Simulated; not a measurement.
## Be2Hg: optical-spectrum calculation

- system: Be2Hg (3 atoms in the cell)
- method: DFT PBE, scalar-relativistic, plane waves, PAW, no spin polarisation

It belongs to a series of runs on one base structure; here: independent-particle dielectric function. Figures and captions count atoms from 1; the log counts them from 0 in places.

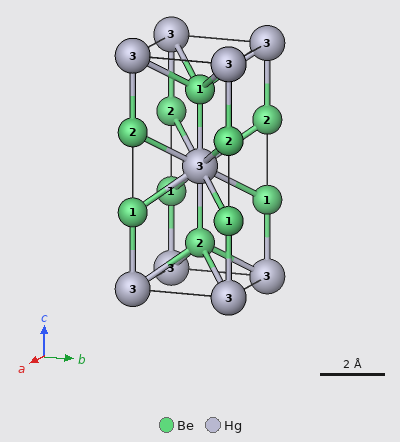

Figure 1. The input geometry (ball-and-stick view of the cell 2 times as large as that of the calculation, set on its symmetry axes, seen slightly off an axis; atoms are numbered from 1 in the order of the input).

Input
```yaml
crystal:
  lattice:
    - [-1.6190663474, 1.6190663474, 3.7458578119]
    - [1.6190663474, -1.6190663474, 3.7458578119]
    - [1.6190663474, 1.6190663474, -3.7458578119]
  atoms:
    - { symbol: Be, position: [0.3283723765, 0.3283723765, 0.0] }
    - { symbol: Be, position: [0.6716276235, 0.6716276235, 0.0] }
    - { symbol: Hg, position: [0.0, 0.0, 0.0] }
basis:
  ecutwfc: 420
kpoints:
  mp_grid: { grid: [18, 18, 18] }
hamiltonian:
  xc: pbe
scf:
  occupations: { method: fermi_dirac, width: 0.15 }
  n_extra_bands: 12
output:
  eigenvalues: true
  optics: { e_range: [0, 14], sigma: 0.1, nscf_kmesh: { grid: [30, 30, 30] } }
checkpoint:
  read: start.run
  write: ck
  compress: false
  write_wavefunctions: false
  write_every: 100000
```

Machine: 1 thread of an Arm (aarch64) CPU, shared host.

Output
```
Warning: checkpoint.read: basis.xc_grid differs: saved 2, current 1 (points along each axis for each point of the dense box; where the key is left out runs that use forces, runs that use the stress, dielectric runs by a finite field, finite-displacement phonons, runs of phonons.displacement_patterns under a GGA or a meta-GGA, phonons by method: dfpt, dielectric runs by the response, runs on support functions, runs on PAW files under a meta-GGA or a hybrid on one, runs at kind: all_electron or under a hybrid on a GGA, runs under a text's formulas of a gradient, and runs on PAW files that evaluate rPW86 or Becke's exchange or LYP's correlation can take a finer level, which can go by the root key accuracy; a number is taken as typed: the saved number, typed, holds this deck to the state's level, where the deck is accepted there); the SCF iterates at this deck's level from the saved density; a trajectory continued from that state goes on on another energy surface; basis.xc_grid: 2, typed and accepted, keeps it on the saved one
scf.n_extra_bands = 12 over 12 filled bands (N_el = 24.0): the run solves 24 bands
Engine: dft, aarch64-unknown-linux-gnu
Pseudopotentials: kind: paw
Pseudopotential: Be, paw, valence charge 2, recommended cutoff 420 eV (normal), Be.paw
Pseudopotential: Hg, paw, valence charge 20, recommended cutoff 420 eV (normal), Hg.paw
Functional definition: PBE
  parameter kappa = 0.804
  parameter beta = 0.06672455060314922
  exchange = pbe_x(kappa = kappa, mu = beta*pi^2/3)
  correlation = pbe_c(beta = beta)
Crystal: 3 atoms, lattice volume = 39.277 Å³
Basis set: ecut = 420 eV, 793 PW (Γ)
Bands: 24, of which v1, the nominal top of the filled ones, is band 12 counted from 1 (11 counted from 0)
Symmetry: 16 space group operations
Space group: I4/mmm (ITA 139), of the structure as read, at distance tolerance 3.4e-5 Å
k-points: 480 of 5832
Non-local potential: Be, projectors of the file, l = 0: 2, l = 1: 2, l = 2: 1
Non-local potential: Hg, projectors of the file, l = 0: 3, l = 1: 2, l = 2: 2, l = 3: 1
PAW form: soft (Blöchl's): semilocal exchange-correlation on the pseudo side does not see the compensation charge
PAW one-centre angular grid: Be, 110 points (default); XC on 64 Gauss nodes
PAW one-centre angular grid: Hg, 590 points (default); XC on 64 Gauss nodes
Initial density: read from a saved state, or passed on in memory by an earlier SCF of this step, an earlier step, the calling program or the single point that the run made first
Initial wavefunctions: pseudopotential atomic-orbital guess
Functional: x = pbe(κ = 0.804, μ = 0.2195149727645171), c = pbe(β = 0.06672455060314922)
iter 1 solved again at ethr=4.74e-8 eV; its pass at ethr=3.10e-3 eV (dr2=1.14e-5 eV) is discarded
SCF iter   1: F=—  HF=-13997.556901 eV  |F-HF|=—  |Δ(HF+E_count)|=         —  Δρ=3.21e-6  dr2=4.61e-9  ethr=4.74e-8  ⟨swp⟩=3.0  Hψ=77822  notcnv=0
preconditioner: auto → Kerker (q_TF=auto, 2.513 Å⁻¹)  [metal: Δε(μ)=0.012 eV  Ē_g=16.988 eV  σ=0.150 eV  W_gap=0.02  n_scr=10 (ndim 8)  ℏωp=23.7 eV  f_vac=0.000  D(μ)=0.64/eV (n_scr^D=2)]
SCF iter   2: F=—  HF=-13997.556902 eV  |F-HF|=—  |Δ(HF+E_count)|=   1.36e-6  Δρ=2.04e-6  dr2=1.86e-9  ethr=1.92e-11  ⟨swp⟩=2.5  Hψ=16615  notcnv=0
SCF iter   3: F=—  HF=-13997.556902 eV  |F-HF|=—  |Δ(HF+E_count)|=  3.42e-10  Δρ=3.13e-7  dr2=4.53e-11  ethr=7.75e-12  ⟨swp⟩=1.1  Hψ=11585  notcnv=0
SCF iter   4: F=-13997.556902 eV  HF=-13997.556902 eV  |F-HF|=3.64e-12  |Δ(HF+E_count)|=  2.18e-11  Δρ=9.95e-8  dr2=2.43e-12  ethr=1.00e-12  ⟨swp⟩=3.8  Hψ=27270  notcnv=0
SCF 1 converged in 4 iterations: F = -13997.556902 eV  dr2 = 2.43e-12
  greatest PAW one-centre occupation: 1.000 electrons in one spin orbital (limit 2), on the Hg atom at site 2 (counted from 0), in its partial waves of l = 0
NSCF: frozen V_eff on 1992 k-points
Optics k sum: 0 of 1992 k-points
Optics k sum: 100 of 1992 k-points
Optics k sum: 200 of 1992 k-points
Optics k sum: 299 of 1992 k-points
Optics k sum: 399 of 1992 k-points
Optics k sum: 498 of 1992 k-points
Optics k sum: 598 of 1992 k-points
Optics k sum: 698 of 1992 k-points
Optics k sum: 797 of 1992 k-points
Optics k sum: 897 of 1992 k-points
Optics k sum: 996 of 1992 k-points
Optics k sum: 1096 of 1992 k-points
Optics k sum: 1196 of 1992 k-points
Optics k sum: 1295 of 1992 k-points
Optics k sum: 1395 of 1992 k-points
Optics k sum: 1494 of 1992 k-points
Optics k sum: 1594 of 1992 k-points
Optics k sum: 1694 of 1992 k-points
Optics k sum: 1793 of 1992 k-points
Optics k sum: 1893 of 1992 k-points
Optics k sum: 1992 of 1992 k-points
Optics k sum: 0 of 1992 k-points
Optics k sum: 100 of 1992 k-points
Optics k sum: 200 of 1992 k-points
Optics k sum: 299 of 1992 k-points
Optics k sum: 399 of 1992 k-points
Optics k sum: 498 of 1992 k-points
Optics k sum: 598 of 1992 k-points
Optics k sum: 698 of 1992 k-points
Optics k sum: 797 of 1992 k-points
Optics k sum: 897 of 1992 k-points
Optics k sum: 996 of 1992 k-points
Optics k sum: 1096 of 1992 k-points
Optics k sum: 1196 of 1992 k-points
Optics k sum: 1295 of 1992 k-points
Optics k sum: 1395 of 1992 k-points
Optics k sum: 1494 of 1992 k-points
Optics k sum: 1594 of 1992 k-points
Optics k sum: 1694 of 1992 k-points
Optics k sum: 1793 of 1992 k-points
Optics k sum: 1893 of 1992 k-points
Optics k sum: 1992 of 1992 k-points
Optics k sum: 0 of 1992 k-points
Optics k sum: 100 of 1992 k-points
Optics k sum: 200 of 1992 k-points
Optics k sum: 299 of 1992 k-points
Optics k sum: 399 of 1992 k-points
Optics k sum: 498 of 1992 k-points
Optics k sum: 598 of 1992 k-points
Optics k sum: 698 of 1992 k-points
Optics k sum: 797 of 1992 k-points
Optics k sum: 897 of 1992 k-points
Optics k sum: 996 of 1992 k-points
Optics k sum: 1096 of 1992 k-points
Optics k sum: 1196 of 1992 k-points
Optics k sum: 1295 of 1992 k-points
Optics k sum: 1395 of 1992 k-points
Optics k sum: 1494 of 1992 k-points
Optics k sum: 1594 of 1992 k-points
Optics k sum: 1694 of 1992 k-points
Optics k sum: 1793 of 1992 k-points
Optics k sum: 1893 of 1992 k-points
Optics k sum: 1992 of 1992 k-points
SCF converged after 4 iterations
Free energy (F): -13997.556902 eV
Harris-Foulkes:  -13997.556902 eV  (|F-HF|=3.64e-12)
Internal energy: -13997.508795 eV  (E = F + TS)
E sigma→0 (E₀):  -13997.532849 eV
Entropy (-TS):   -0.048107 eV (-16.036 meV/atom)
Fermi energy:    13.053812 eV
--- Per-component energies (eV) ---
  E_band       = -416.782374
  E_kinetic    = 640.361988
  E_local      = -3035.852267  (includes V_loc(G=0)·N_el)
  E_nonlocal   = 76.575187
  E_hartree    = 1322.673633
  E_xc         = -259.960108
  E_vxc        = -304.197406  (∫ρ·V_xc dr)
  E_paw        = -10060.163666  (= ΣΔE_a)
  E_vpaw       = -439.018120  (= ΣTr[D̂ρ^β])
  E_aug_tail   = 0.000944  (compensation charges beyond the density's cutoff)
  E_ewald      = -2681.144505
  E_smearing   = -0.048107  (= −TS)
  E_closure    = 0.000000  (closes the sum)
  Σ components = -13997.556902   (vs F -13997.556902, Δ=0.00e0)
--- Band table (eV; the first three rows and the last of 480) ---
  k-point 0: bands = ["-103.2222", "-51.6412", "-51.6087", "-51.6087", "2.0677", "3.9537", "4.2294", "4.9598", "4.9598", "5.3971", "12.7525", "14.2702", "17.1346", "17.1346", "17.6880", "17.6880", "20.1720", "20.5220", "20.6556", "25.7418", "27.3852", "27.3852", "31.1096", "32.6014"]
  k-point 1: bands = ["-103.2222", "-51.6411", "-51.6092", "-51.6092", "2.1580", "3.9866", "4.2651", "4.9328", "4.9485", "5.3584", "12.7849", "14.2392", "16.7624", "16.9962", "17.3276", "17.4997", "20.4232", "21.0877", "21.1677", "25.6446", "26.4997", "27.7796", "30.8949", "33.1384"]
  k-point 2: bands = ["-103.2221", "-51.6409", "-51.6106", "-51.6105", "2.4237", "4.0834", "4.3714", "4.8551", "4.9173", "5.2463", "12.8605", "14.1399", "16.0334", "16.7341", "16.7366", "16.9718", "21.0120", "21.8914", "22.3932", "25.1529", "25.6048", "28.6716", "30.3394", "33.1235"]
  k-point 479: bands = ["-103.2222", "-51.6415", "-51.6088", "-51.6088", "3.2414", "4.1709", "5.2013", "5.2013", "5.2762", "5.4120", "5.7395", "13.9959", "13.9959", "19.5273", "20.5324", "21.0763", "22.8910", "22.8910", "23.8999", "26.3085", "26.3085", "27.0635", "30.2854", "30.5228"]
```

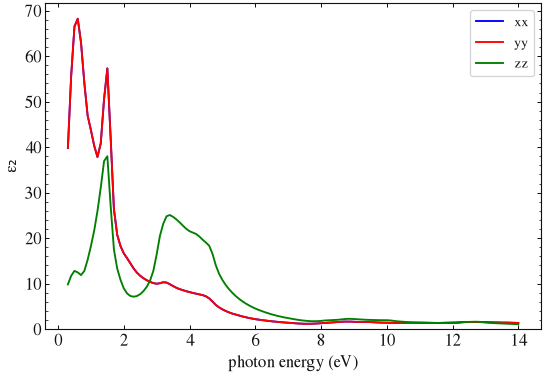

Figure 2. Imaginary part of the dielectric function from interband transitions of independent particles. Its largest value, about 51 on average over the axes, is at 1.5 eV.

Key numbers

```csv
quantity,value
outcome,converged
space group (tolerance 0.01 Å),I4/mmm (139)
electrons treated,24
free energy,−13997.5569 eV
Fermi energy,13.054 eV
gap on the k-point mesh,none (metallic)
wall time,11 min
peak memory,2.1 GiB
```

Results for this metal are sensitive to the k-point mesh. Warnings of the run: the optical spectrum is taken on partly filled bands. Spin–orbit coupling is left out, which matters for Hg.
